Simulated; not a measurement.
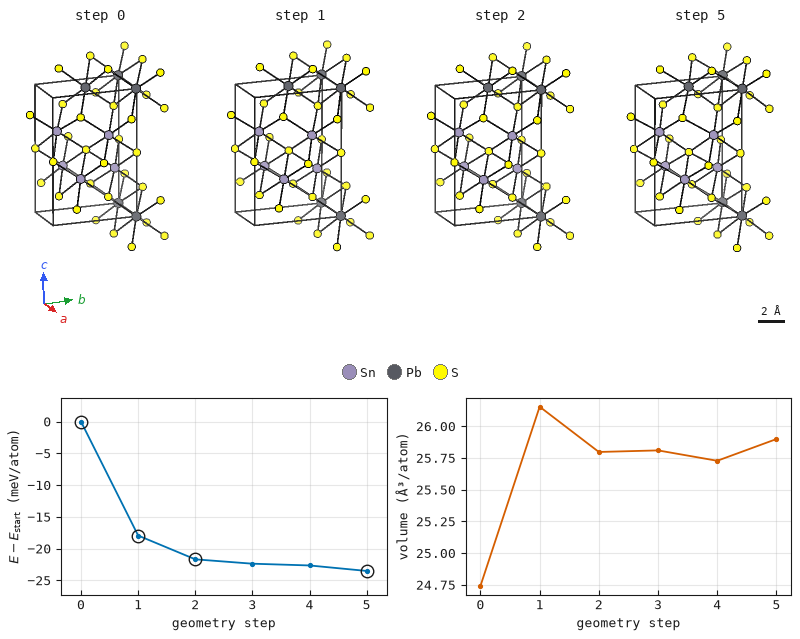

Frames of a relaxation of solid Sn₂PbS₃ (a generated structure, set up in P1) (coarse preliminary run), marked on the history of the run. Style: ball-and-stick. Shown: the cell of the calculation, slightly off an axis.

Theory: DFT PBE, scalar-relativistic, plane waves, PAW. Settings: plane-wave cutoff 420 eV; k-point mesh 6 × 4 × 2; occupations gaussian; smearing width 0.2 eV; no spin polarisation; cell and atoms relaxed; force threshold 0.025 eV/Å; at most 60 steps.

What happens along the run?

Answer. The run was cut off at its time limit before the relaxation converged, so the last structure is only a point on the way. The atom that moves furthest relative to the cell is an S atom (0.15 Å along [1 0 −3]). Largest moves by element: S 0.15 Å, Pb 0.14 Å, Sn 0.11 Å. The volume changes by +4.7 %, with a 4.078 → 4.174 Å (+2.4 %), b 7.065 → 7.258 Å (+2.7 %), c 10.318 → 10.259 Å (−0.6 %), α 90.2° → 89.8°, β 90.2° → 90.0°, γ 92.8° → 89.9°. Near-neighbour distances that change, for instance: S–Sn 2.752 → 3.023 Å, S–Sn 2.868 → 3.090 Å, Pb–S 3.130 → 2.912 Å, Pb–S 2.888 → 3.099 Å. Bond angles that change, for instance: Sn–S–Pb 96.2° → 88.8°, S–Sn–S 93.8° → 86.5°, S–Pb–S 95.2° → 88.8°. The space group stays P1 (No. 1). Over 5 geometry steps the energy falls by 23.5 meV per atom. The largest force component goes from 0.26 to 0.042 eV/Å. The pressure goes from 2.29 to 0.05 GPa. From step 0 to 1: Sn and S atoms move most (0.11 Å), volume +5.7 %, energy −17.9 meV per atom. From step 1 to 2: Sn atoms move most (0.04 Å), volume −1.4 %, energy −3.7 meV per atom. From step 2 to 5: a Sn atom moves most (0.10 Å), volume +0.4 %, energy −1.8 meV per atom.

```tsv
step	E − E(0), meV/atom	largest force component, eV/Å	pressure, GPa	volume, Å³/atom
0	0.00	0.2616	2.29	24.743
1	-17.93	0.2375	-0.91	26.155
2	-21.67	0.0564	-0.24	25.798
3	-22.36	0.0612	-0.16	25.810
4	-22.64	0.0414	0.01	25.729
5	-23.50	0.0419	0.05	25.900
```

The PBE cell relaxation behind this (12 atoms in its input) was stopped at its time limit after 6.6 min of wall time on one thread of Intel Xeon Platinum 8259CL (Skylake/Cascade Lake), with a peak memory of 0.81 GiB. Command: `dft run input.yaml --threads 1 --pin off --max-ram 2560MiB --backend cpu --events-out ev --progress --plain --runs-dir out`. The host was shared with other jobs. The program was a development build.
